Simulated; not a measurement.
# Be2ZnSe3: the cost of one run

Computed with an electronic-structure code (DFT PBE, scalar-relativistic, plane waves, PAW, unless a step's input says otherwise).

## (1) Starting point

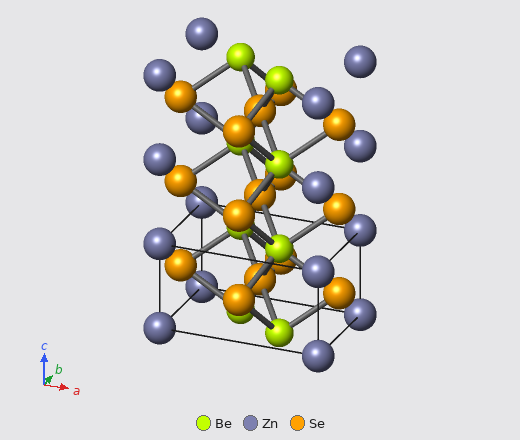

Start, viewed slightly off an axis; beryllium green, zinc blue, selenium orange. 1×1×3 cells are drawn. Atoms on the faces are drawn again on the opposite ones.

As a file:

```
CELL_PARAMETERS angstrom
6.95348 0.00000 0.00000
-3.47674 6.02189 0.00000
0.00000 0.00000 2.82637
ATOMIC_POSITIONS crystal
Be 0.33333 0.66667 0.00000
Be 0.66667 0.33333 0.00000
Zn 0.00000 0.00000 0.00000
Se 0.50000 0.00000 0.50000
Se 0.50000 0.50000 0.50000
Se 0.00000 0.50000 0.50000
```

It is the end of an earlier relaxation with the same method, from a database cell with other species swapped in; it is a trial structure. At a tolerance of 0.05 Å it has space group P6/mmm (No. 191); it has 19.72 Å³/atom, an uncorrected energy of +0.22 eV/atom over the elements.

## (2) Bands, states and charges

File input.yaml:

```yaml
crystal:
  lattice:
    - [6.9534845497, -3.3e-09, 0.0]
    - [-3.476742272, 6.0218942665, 0.0]
    - [0.0, 0.0, 2.8263658447]
  atoms:
    - { symbol: Be, position: [0.3333333333, 0.6666666667, 0.0] }
    - { symbol: Be, position: [0.6666666667, 0.3333333333, 0.0] }
    - { symbol: Zn, position: [0.0, 0.0, 0.0] }
    - { symbol: Se, position: [0.5, 0.0, 0.5] }
    - { symbol: Se, position: [0.5, 0.5, 0.5] }
    - { symbol: Se, position: [0.0, 0.5, 0.5] }
basis:
  ecutwfc: 420
kpoints:
  mp_grid: { grid: [6, 6, 14] }
  band_path:
    path:
      - [[0.0, 0.0, 0.0], [0.5, 0.0, 0.0], [0.33333333, 0.33333333, 0.0], [0.0, 0.0, 0.0], [0.0, 0.0, 0.5], [0.5, 0.0, 0.5], [0.33333333, 0.33333333, 0.5], [0.0, 0.0, 0.5]]
      - [[0.5, 0.0, 0.5], [0.5, 0.0, 0.0]]
      - [[0.33333333, 0.33333333, 0.5], [0.33333333, 0.33333333, 0.0]]
    npoints: 14
hamiltonian:
  xc: pbe
scf:
  occupations: { method: gaussian, width: 0.1 }
  n_extra_bands: 15
output:
  forces: true
  stress: true
  eigenvalues: true
  populations: true
  dos: { projected: true, de: 0.02, nscf_kmesh: { grid: [8, 8, 17] } }
  bader: true
```

Command:

```sh
$ dft run input.yaml --threads 1 --pin off --max-ram 2560MiB --backend cpu --events-out ev --progress --plain --runs-dir out
```

What time and memory should one allow on 1 thread of AMD EPYC 9R45 (Zen 5), shared host?

About 41 s, with a peak of 0.73 GiB.
